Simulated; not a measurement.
**Single-point calculation of Zr$_{2}$Mn**

- system: Zr$_{2}$Mn (Fd-3m, 6 atoms in the cell)
- method: DFT PBE, scalar-relativistic, plane waves, PAW, spin-polarised

The structure was made by swapping elements on the sites of another compound; it need not be a known phase. It belongs to a series of runs on one base structure; here: cubic Laves (C15) type (Fd-3m, No. 227). Figures and captions count atoms from 1; the log counts them from 0 in places.

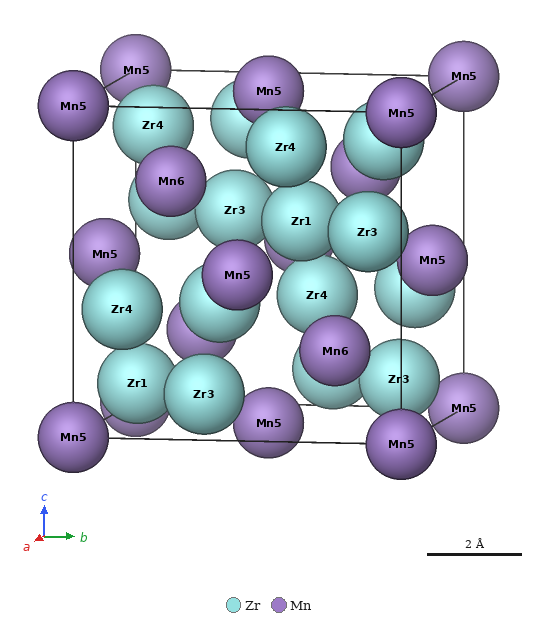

The structure as given in the input (spheres-only view of the cell 4 times as large as that of the calculation, set on its symmetry axes, seen slightly off an axis; atoms are numbered from 1 in the order of the input).

**Input file**
```yaml
crystal:
  lattice:
    - [0.0, 3.5807714456, 3.5807714456]
    - [3.5807714456, 0.0, 3.5807714456]
    - [3.5807714456, 3.5807714456, 0.0]
  atoms:
    - { symbol: Zr, position: [0.625, 0.625, 0.625] }
    - { symbol: Zr, position: [0.125, 0.625, 0.625] }
    - { symbol: Zr, position: [0.625, 0.625, 0.125] }
    - { symbol: Zr, position: [0.625, 0.125, 0.625] }
    - { symbol: Mn, position: [0.0, 0.0, 0.0], spin: 4.0 }
    - { symbol: Mn, position: [0.25, 0.25, 0.25], spin: 4.0 }
basis:
  ecutwfc: 420
kpoints:
  mp_grid: { grid: [4, 4, 4] }
hamiltonian:
  xc: pbe
scf:
  occupations: { method: gaussian, width: 0.1 }
  lower_state_search: "off"
output:
  forces: true
  stress: true
  eigenvalues: true
  populations: true
magnetization:
  spin_polarized: true
```

Hardware: 1 thread of Intel Xeon (Sapphire Rapids), 176 GiB of memory available, shared host.

Command:
```bash
dft run input.yaml --threads 1 --pin off --max-ram 2560MiB --backend cpu --events-out ev --progress --plain --runs-dir out
```

**Output**
```
Engine: dft, x86_64-unknown-linux-gnu
Pseudopotentials: kind: paw
Pseudopotential: Zr, paw, valence charge 12, recommended cutoff 420 eV (normal), Zr.paw
Pseudopotential: Mn, paw, valence charge 15, recommended cutoff 420 eV (normal), Mn.paw
Functional definition: PBE
  parameter kappa = 0.804
  parameter beta = 0.06672455060314922
  exchange = pbe_x(kappa = kappa, mu = beta*pi^2/3)
  correlation = pbe_c(beta = beta)
Crystal: 6 atoms, lattice volume = 91.825 Å³
Basis set: ecut = 420 eV, 1807 PW (Γ), exchange–correlation on 72×72×72 points (8 copies of the dense FFT grid, shifted against one another)
Bands: 52, of which v1, the nominal top of the filled ones, is band 39 counted from 1 (38 counted from 0)
Symmetry: 48 space group operations
Space group: Fd-3m (ITA 227), of the structure as read, at distance tolerance 4.5e-5 Å
Magnetic group: BNS 227.128 (UNI 1630), of the structure as read, at distance tolerance 4.5e-5 Å
k-points: 8 of 64
Non-local potential: Zr, projectors of the file, l = 0: 3, l = 1: 2, l = 2: 2, l = 3: 2
Non-local potential: Mn, projectors of the file, l = 0: 3, l = 1: 2, l = 2: 3, l = 3: 1
PAW form: soft (Blöchl's): semilocal exchange-correlation on the pseudo side does not see the compensation charge
PAW one-centre angular grid: Zr, 590 points (default); XC on 64 Gauss nodes
PAW one-centre angular grid: Mn, 590 points (default); XC on 64 Gauss nodes
Initial density: superposition of atomic densities (chi_scale 0.1, normalization cell)
Starting moments: Σ|m| = 8 μB on 2 of 6 sites
Initial wavefunctions: pseudopotential atomic-orbital guess
Functional: x = pbe(κ = 0.804, μ = 0.2195149727645171), c = pbe(β = 0.06672455060314922)
SCF iter   1: F=—  HF=-24528.640486 eV  |F-HF|=—  |Δ(HF+E_count)|=         —  Δρ=1.05e-1 (↑1.05e-1 ↓4.41e-2)  dr2=3.51e1  dr2_m=1.01e0  M=7.058 μB ∫|m|=7.327 μB  β_m=0.30  ethr=3.10e-3  ⟨swp⟩=5.0  Hψ=2654  notcnv=0  defer=1
preconditioner: auto → Kerker (q_TF=auto, 2.655 Å⁻¹)  [metal: Δε(μ)=0.023 eV  Ē_g=4.751 eV  σ=0.100 eV  W_gap=0.13  n_scr=26 (ndim 8)  ℏωp=21.2 eV  f_vac=0.000  D(μ)=8.27/eV (n_scr^D=112)]
spin=Collinear: Kerker preconditioning applied to the charge; magnetization (m = ρ↑ − ρ↓) channel mixes plain (no charge-response kernel on spin).
SCF iter   2: F=—  HF=-24525.831173 eV  |F-HF|=—  |Δ(HF+E_count)|=    2.81e0  Δρ=3.85e-2 (↑3.19e-2 ↓3.85e-2)  dr2=3.49e0  dr2_m=6.89e-2  M=7.155 μB ∫|m|=7.582 μB  β_m=0.30  ethr=3.10e-3  ⟨swp⟩=3.4  Hψ=1787  notcnv=0  defer=69
SCF iter   3: F=—  HF=-24525.277403 eV  |F-HF|=—  |Δ(HF+E_count)|=   5.54e-1  Δρ=2.16e-2 (↑2.16e-2 ↓1.82e-2)  dr2=2.47e0  dr2_m=1.04e-1  M=7.218 μB ∫|m|=7.698 μB  β_m=0.30  ethr=3.10e-3  ⟨swp⟩=2.2  Hψ=1156  notcnv=0  defer=73
SCF iter   4: F=—  HF=-24524.756504 eV  |F-HF|=—  |Δ(HF+E_count)|=   5.21e-1  Δρ=3.34e-2 (↑1.86e-2 ↓3.34e-2)  dr2=5.74e-1  dr2_m=5.45e-1  M=6.326 μB ∫|m|=7.171 μB  β_m=0.30  ethr=3.10e-3  ⟨swp⟩=2.7  Hψ=1363  notcnv=0  defer=74
SCF iter   5: F=—  HF=-24524.778274 eV  |F-HF|=—  |Δ(HF+E_count)|=   2.18e-2  Δρ=2.08e-2 (↑1.75e-2 ↓2.08e-2)  dr2=5.34e-2  dr2_m=3.01e-1  M=6.252 μB ∫|m|=7.160 μB  β_m=0.30  ethr=7.36e-4  ⟨swp⟩=1.9  Hψ=1033  notcnv=0  defer=71
Mixer restart at iter 5: flushing history
spin-set hold released at iteration 5 (the charge has settled, or the pull on large starting moments outlasts its swing): the magnetisation degrees of freedom join the quasi-Newton model from the next iteration; the mixer history was flushed
SCF iter   6: F=—  HF=-24524.812842 eV  |F-HF|=—  |Δ(HF+E_count)|=   3.46e-2  Δρ=1.67e-2 (↑1.57e-2 ↓1.67e-2)  dr2=2.42e-2  dr2_m=2.16e-1  M=6.119 μB ∫|m|=7.083 μB  β_m=0.47  ethr=6.84e-5  ⟨swp⟩=1.1  Hψ=781  notcnv=0  defer=71
SCF iter   7: F=—  HF=-24524.891412 eV  |F-HF|=—  |Δ(HF+E_count)|=   7.86e-2  Δρ=1.26e-2 (↑2.40e-3 ↓1.26e-2)  dr2=2.29e-1  dr2_m=3.44e-2  M=5.667 μB ∫|m|=6.761 μB  β_m=0.48  ethr=3.10e-5  ⟨swp⟩=2.1  Hψ=1506  notcnv=0  defer=71
SCF iter   8: F=—  HF=-24524.886072 eV  |F-HF|=—  |Δ(HF+E_count)|=   5.34e-3  Δρ=3.97e-3 (↑3.97e-3 ↓2.97e-3)  dr2=3.53e-2  dr2_m=1.36e-3  M=5.528 μB ∫|m|=6.658 μB  β_m=0.74  ethr=3.10e-5  ⟨swp⟩=2.0  Hψ=1310  notcnv=0  defer=71
SCF iter   9: F=—  HF=-24524.886361 eV  |F-HF|=—  |Δ(HF+E_count)|=   2.89e-4  Δρ=1.52e-3 (↑1.52e-3 ↓1.06e-3)  dr2=4.71e-3  dr2_m=2.41e-4  M=5.554 μB ∫|m|=6.638 μB  β_m=0.87  ethr=3.10e-5  ⟨swp⟩=1.5  Hψ=908  notcnv=0  defer=71
SCF iter  10: F=—  HF=-24524.886609 eV  |F-HF|=—  |Δ(HF+E_count)|=   2.47e-4  Δρ=8.24e-4 (↑4.42e-4 ↓8.24e-4)  dr2=1.92e-3  dr2_m=3.96e-5  M=5.554 μB ∫|m|=6.613 μB  β_m=0.93  ethr=6.04e-6  ⟨swp⟩=2.1  Hψ=921  notcnv=0  defer=71
SCF iter  11: F=—  HF=-24524.886540 eV  |F-HF|=—  |Δ(HF+E_count)|=   6.92e-5  Δρ=1.29e-4 (↑1.14e-4 ↓1.29e-4)  dr2=5.45e-5  dr2_m=1.42e-6  M=5.562 μB ∫|m|=6.610 μB  β_m=0.78  ethr=2.46e-6  ⟨swp⟩=1.2  Hψ=787  notcnv=0  defer=71
SCF iter  12: F=—  HF=-24524.886525 eV  |F-HF|=—  |Δ(HF+E_count)|=   1.47e-5  Δρ=4.15e-5 (↑3.76e-5 ↓4.15e-5)  dr2=4.38e-6  dr2_m=5.07e-7  M=5.565 μB ∫|m|=6.610 μB  β_m=0.89  ethr=6.99e-8  ⟨swp⟩=1.7  Hψ=901  notcnv=0  defer=71
SCF iter  13: F=—  HF=-24524.886525 eV  |F-HF|=—  |Δ(HF+E_count)|=   6.03e-7  Δρ=1.49e-5 (↑1.49e-5 ↓1.47e-5)  dr2=5.98e-7  dr2_m=9.37e-8  M=5.566 μB ∫|m|=6.609 μB  β_m=0.95  ethr=5.61e-9  ⟨swp⟩=1.4  Hψ=778  notcnv=0  defer=71
SCF iter  14: F=-24524.886526 eV  HF=-24524.886526 eV  |F-HF|=4.37e-8  |Δ(HF+E_count)|=   1.50e-7  Δρ=5.81e-6 (↑5.81e-6 ↓1.96e-6)  dr2=5.47e-8  dr2_m=6.11e-9  M=5.567 μB ∫|m|=6.608 μB  ethr=1.28e-10  ⟨swp⟩=8.5  Hψ=3428  notcnv=0
SCF 1 converged in 14 iterations: F = -24524.886526 eV  dr2 = 5.47e-8
  greatest PAW one-centre occupation: 1.000 electrons in one spin orbital (limit 2), on the Mn atom at site 5 (counted from 0), in its partial waves of l = 1
```

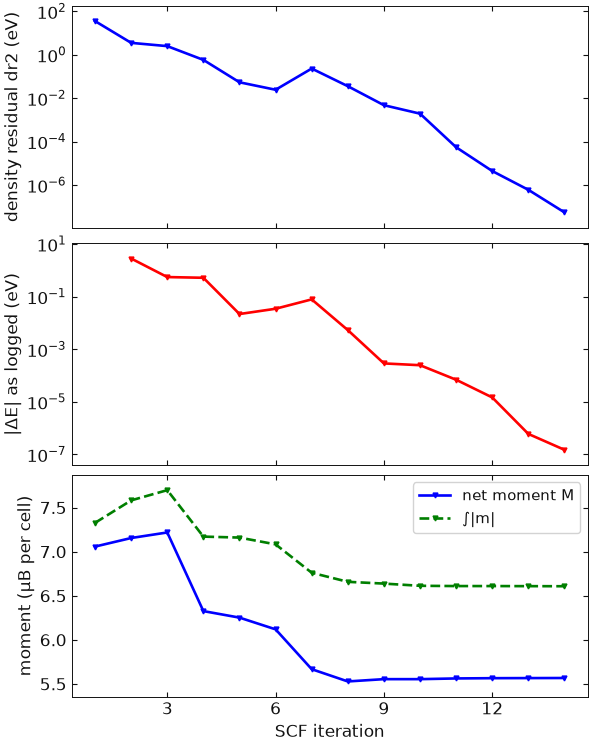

Convergence of the self-consistent field: density residual dr2, size of the energy change and magnetic moment against the SCF iteration. The residual comes down, with one marked jump up, by a factor of about 9, at step 7. The net moment goes from 7.1 to 5.6 μB per cell.

```
SCF converged after 14 iterations
Magnetization: 5.5671 μB (41.7835 up, 36.2165 down)
Absolute magnetization: 6.6089 μB (∫|ρ↑−ρ↓|, with the PAW one-centre terms)
Spin contamination: 0.6694 ħ² per cell (⟨S²⟩ above its minimum at these occupations)
Per-site moments (μB) at R_I (Å): [(-0.07615062022475216, 1.0444449555634532), (-0.0761506202247523, 1.0444449555634532), (-0.07615062022475247, 1.0444449555634532), (-0.07615062022475223, 1.0444449555634532), (2.9505862354960475, 1.2247202699607256), (2.950586235496046, 1.2247202699607256)]
Free energy (F): -24524.886526 eV
Harris-Foulkes:  -24524.886526 eV  (|F-HF|=4.37e-8)
Internal energy: -24524.834093 eV  (E = F + TS)
E sigma→0 (E₀):  -24524.860309 eV
Entropy (-TS):   -0.052433 eV (-8.739 meV/atom)
Fermi energy:    18.819308 eV
--- Per-component energies (eV) ---
  E_band       = -476.951747
  E_kinetic    = 1998.108200
  E_local      = -5731.348793  (includes V_loc(G=0)·N_el)
  E_nonlocal   = 821.036763
  E_hartree    = 2221.060987
  E_xc         = -891.229201
  E_vxc        = -1078.507941  (∫ρ·V_xc dr)
  E_paw        = -14424.079692  (= ΣΔE_a)
  E_vpaw       = -928.375306  (= ΣTr[D̂ρ^β])
  E_aug_tail   = 0.000090  (compensation charges beyond the density's cutoff)
  E_ewald      = -8518.382446
  E_smearing   = -0.052433  (= −TS)
  E_closure    = -0.000000  (closes the sum)
  Σ components = -24524.886526   (vs F -24524.886526, Δ=0.00e0)
--- Forces (eV/Å), atoms counted from 1 ---
  atom   1  Zr     0.00000000    -0.00000000    -0.00000000
  atom   2  Zr     0.00000000    -0.00000000     0.00000000
  atom   3  Zr     0.00000000    -0.00000000     0.00000000
  atom   4  Zr     0.00000000    -0.00000000    -0.00000000
  atom   5  Mn     0.00000000     0.00000000    -0.00000000
  atom   6  Mn     0.00000000     0.00000000     0.00000000
  max |Σ_I F_I| component: 1.20e-16 eV/Å
--- Stress (GPa, compression-positive) ---
       46.996680      -0.000000       0.000000
       -0.000000      46.996680      -0.000000
        0.000000       0.000000      46.996680
  P = ⅓ Tr σ = 46.9967 GPa (469.967 kbar)
--- Band table (eV; the first three rows and the last of 16) ---
  k-point 0 ↑: bands = ["-61.5766", "-61.5715", "-30.3154", "-30.3154", "-30.3154", "-30.2960", "-30.2960", "-30.2960", "-29.5068", "-28.3247", "-28.3247", "-28.3247", "-10.6574", "-8.3183", "-8.3183", "-8.3183", "-7.4973", "-7.4973", "-5.5562", "-5.5562", "-5.5562", "-5.1639", "-5.1639", "-5.1639", "12.3339", "14.0511", "15.3818", "15.3818", "15.3818", "15.8057", "15.8057", "15.8057", "16.6638", "16.6638", "17.0003", "17.0003", "17.1715", "17.1715", "17.1715", "18.4045", "18.4045", "18.4284", "18.4284", "18.4284", "22.2868", "23.7689", "23.7689", "23.7689", "24.5575", "24.5575", "24.5575", "24.7493"]
  k-point 1 ↑: bands = ["-61.5760", "-61.5720", "-30.3172", "-30.3163", "-30.3163", "-30.2985", "-30.2951", "-30.2951", "-29.3909", "-28.4641", "-28.3262", "-28.3262", "-10.2598", "-8.1873", "-8.1371", "-8.1371", "-7.3730", "-7.3730", "-5.9316", "-5.9098", "-5.9098", "-5.5550", "-5.2227", "-5.2227", "13.0513", "14.7248", "15.1097", "15.8557", "15.8557", "15.9551", "15.9551", "15.9907", "16.7307", "16.7307", "17.1254", "17.1254", "17.2229", "17.3872", "17.3872", "18.2871", "18.2871", "18.3751", "19.1022", "19.1022", "21.4016", "22.1153", "22.1153", "23.4261", "23.7112", "23.7112", "24.2276", "24.2710"]
  k-point 2 ↑: bands = ["-61.5753", "-61.5728", "-30.3220", "-30.3171", "-30.3171", "-30.2974", "-30.2944", "-30.2944", "-29.2262", "-28.6526", "-28.3276", "-28.3276", "-9.8009", "-7.9786", "-7.9786", "-7.4591", "-7.3427", "-6.8392", "-6.8392", "-6.6860", "-6.6860", "-5.5538", "-5.2429", "-5.2429", "14.0928", "14.7548", "15.5056", "15.8168", "16.1349", "16.1349", "16.3780", "16.3780", "16.5458", "16.5458", "17.2676", "17.2676", "17.7231", "17.8769", "17.8769", "18.0392", "18.4659", "18.4659", "19.7226", "19.7226", "21.1026", "21.2445", "21.4150", "21.4150", "22.4820", "22.4820", "24.0185", "24.5018"]
  k-point 7 ↓: bands = ["-58.5041", "-58.5041", "-29.0096", "-29.0096", "-28.3871", "-28.3871", "-27.3051", "-27.3051", "-27.2918", "-27.2918", "-27.2778", "-27.2778", "-8.8361", "-8.8361", "-7.7261", "-7.7261", "-7.0646", "-7.0646", "-6.9698", "-6.9698", "-6.1185", "-6.1185", "-5.6938", "-5.6938", "15.6090", "15.6090", "16.6816", "16.6816", "17.3807", "17.3807", "17.9401", "17.9401", "18.0412", "18.0412", "18.4397", "18.4397", "18.7814", "18.7814", "19.0249", "19.0249", "20.1120", "20.1120", "20.6683", "20.6683", "21.2036", "21.2036", "21.8113", "21.8113", "22.2876", "22.2876", "22.9595", "22.9595"]
--- Löwdin populations: 6 sites ---
  site symbol       q [e]    m [muB]
     0     Zr     12.1843    -0.1468
     1     Zr     12.1843    -0.1468
     2     Zr     12.1843    -0.1468
     3     Zr     12.1843    -0.1468
     4     Mn     14.3967     3.0599
     5     Mn     14.3967     3.0599
  spilling = 0.006019 (of n_electrons = 78.000000)
```

**File populations.tsv**
```
# site	symbol	l	j	q_up	q_dn
# orbitals = lowdin
# n_electrons = 78.000000
# spilling = 0.006019
0	Zr	0_4S	-	0.931417	0.931288
0	Zr	0_5S	-	0.344166	0.342650
0	Zr	1_4P	-	2.931686	2.927511
0	Zr	2_4D	-	1.811444	1.964108
1	Zr	0_4S	-	0.931417	0.931288
1	Zr	0_5S	-	0.344166	0.342650
1	Zr	1_4P	-	2.931686	2.927511
1	Zr	2_4D	-	1.811444	1.964108
2	Zr	0_4S	-	0.931417	0.931288
2	Zr	0_5S	-	0.344166	0.342650
2	Zr	1_4P	-	2.931686	2.927511
2	Zr	2_4D	-	1.811444	1.964108
3	Zr	0_4S	-	0.931417	0.931288
3	Zr	0_5S	-	0.344166	0.342650
3	Zr	1_4P	-	2.931686	2.927511
3	Zr	2_4D	-	1.811444	1.964108
4	Mn	0_3S	-	0.998736	0.998903
4	Mn	0_4S	-	0.364630	0.321349
4	Mn	1_3P	-	2.996842	2.996331
4	Mn	2_3D	-	4.368079	1.351838
5	Mn	0_3S	-	0.998736	0.998903
5	Mn	0_4S	-	0.364630	0.321349
5	Mn	1_3P	-	2.996842	2.996331
5	Mn	2_3D	-	4.368079	1.351838
```

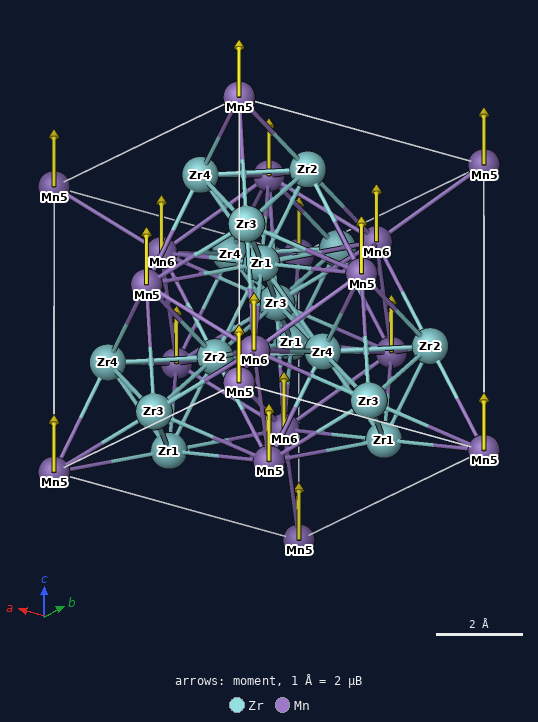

Magnetic moments of the sites as yellow arrows (ball-and-stick view of the cell 4 times as large as that of the calculation, set on its symmetry axes, seen at an oblique angle; atoms are numbered from 1 in the order of the input); small moments hardly show. The run is collinear, so the axis drawn is arbitrary. Site moments: Mn5, Mn6 (2.95 μB); all 4 Zr atoms (−0.08 μB). They are counted near the atoms and needn't add up to the moment of the cell.

**Results in brief**

| quantity | value |
| --- | --- |
| outcome | converged |
| space group (tolerance 0.01 Å) | Fd-3m (227) |
| electrons treated | 78 |
| free energy | −24524.8865 eV |
| Fermi energy | 18.819 eV |
| gap on the k-point mesh | none (metallic) |
| net moment of the cell | 5.57 μB |
| integrated absolute moment | 6.61 μB |
| pressure | 47.00 GPa |
| largest force (length of the vector) | under 0.001 eV/Å |
| wall time | 7.7 s |
| peak memory | 0.46 GiB |

**Remarks**

The cell is under a pressure of 47 GPa at this level, so it is not at its equilibrium volume.
